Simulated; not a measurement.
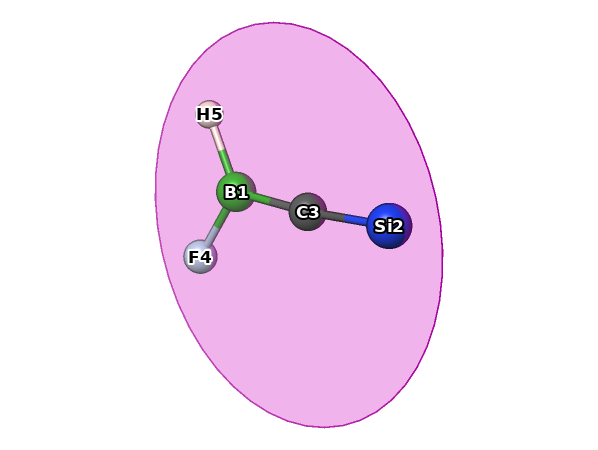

A disc through the centre of mass is drawn in. Atoms fade into the background with distance from the viewer. Charge 0, doublet. The computed structure is the end point of a PBE0-D4/def2-TZVP optimisation. No frequency run is at hand to confirm it as a minimum.

Question: Is the plane of the disc a mirror plane of the structure?

Answer: Yes. The reflection leaves B1, Si2, C3, F4, H5 in place. The point group is Cs.

Cost: the PBE0-D4/def2-TZVP run behind this (5 atoms in its input) needed 28 s (wall time) on 2 threads of Intel Xeon at 2.6 GHz. The host was shared, and the program was a development build.
